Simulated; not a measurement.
# Diamond(111) ending in CHF₂: the two faces of one slab

A diamond(111) slab of 6 atomic planes whose upper face ends in CHF₂ on 25 % of the surface atoms and hydrogen on the rest, and whose lower face ends in hydrogen (a = 2.522 Å in the plane for the 1 × 1 cell; the run's own cell, to which the k-points belong, is 2 × 2). Each panel weighs the states by their share in the outer region on that side and the vacuum beyond, unfolded onto the zone of the 1 × 1 surface cell. Computed with PBE (a plane-wave cutoff of 420 eV and 6 × 6 × 1 k-points). Zero is the highest filled state on the path.

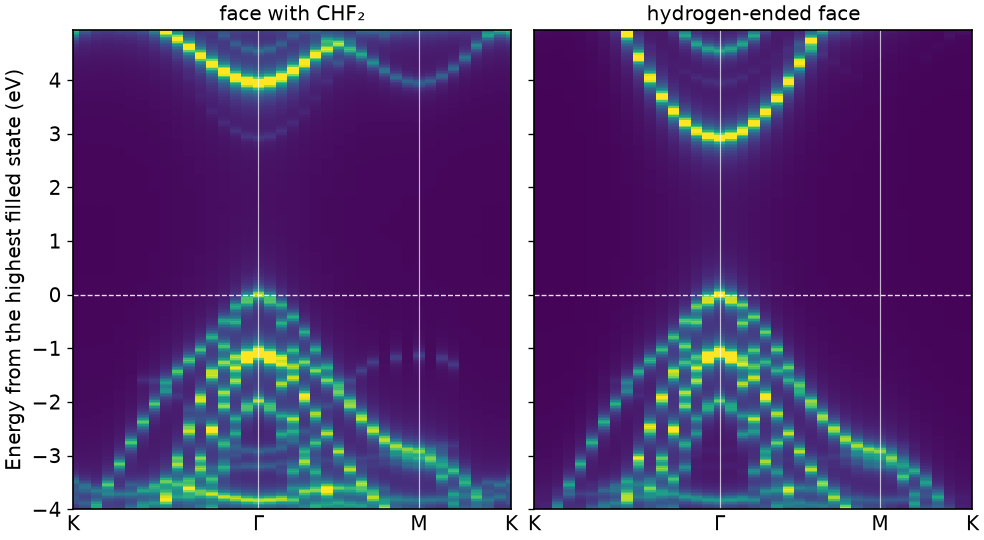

Some levels keep to one side. These, for example, have over 60 % of the weight in the outer layers of one face and under 10 % in those of the other:

| held by | point | energy (eV) | share there (%) | share at the other face (%) |
| --- | --- | --- | --- | --- |
| face with CHF₂ | K | 4.91 | 89 | 1 |
| face with CHF₂ | Γ | 3.94 | 84 | 2 |
| hydrogen-ended face | Γ | 2.93 | 86 | 1 |

The region with CHF₂ holds two atomic planes of diamond and that of the other face three, so diamond's own bands carry less weight in the former. For comparison, half of the levels shown have more than 23 % of their weight in the outer layers with CHF₂ and more than 31 % in those of the other face. In so thin a slab bulk bands appear as separate lines too, which reach both faces. Empty levels, the lowest ones included, can lie mostly in the vacuum beyond the atoms, which counts to the nearer face. For this picture levels are drawn 120 meV wide (full width at half height); bright means much weight. Each panel has its own colour scale. Spin–orbit coupling is left out.

Cost of the run (SCF, states at listed k-points and DOS, PBE, H8C25F2, 35 atoms, k-mesh 6×6×1, cutoff 420 eV): 62 s of wall time on 8 threads of Arm Neoverse V2, shared host.
